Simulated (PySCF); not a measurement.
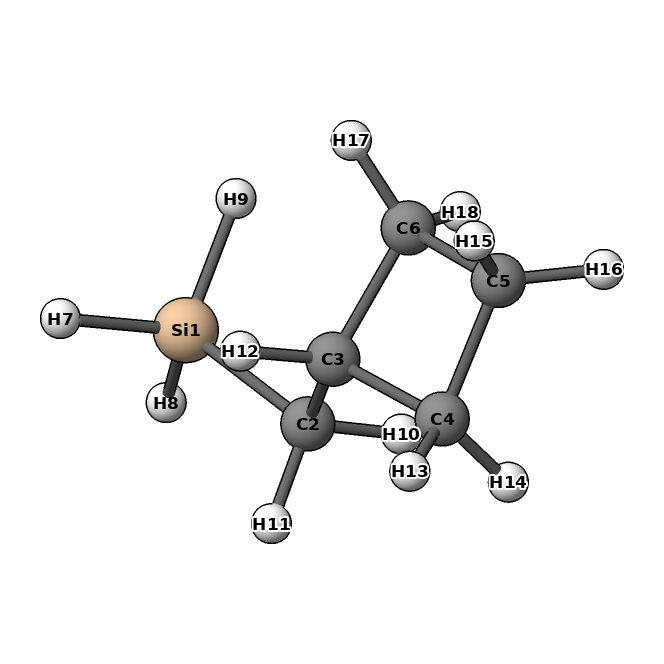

The questions are on isotropic NMR shieldings of the H atoms. Geometry: an end point of a reaction path computed with GFN2-xTB. Method: GIAO PBE0/pcSseg-1 NMR shielding, non-relativistic, gas phase (PySCF 2.14.0).

Give the isotropic NMR shieldings of the H atoms atom by atom.

| atom | σ (ppm) |
| --- | --- |
| H7 | 28.13 |
| H8 | 27.94 |
| H9 | 27.94 |
| H10 | 31.04 |
| H11 | 30.63 |
| H12 | 29.43 |
| H13 | 29.38 |
| H14 | 30.03 |
| H15 | 29.76 |
| H16 | 29.89 |
| H17 | 29.52 |
| H18 | 30.13 |

Cost: the PBE0/pcSseg-1 NMR shielding run behind this (18 atoms in its input) took 23 s of wall time on one thread of Intel Xeon Platinum 8488C, with a peak memory of 0.77 GiB. The host was shared, so the time is rough.
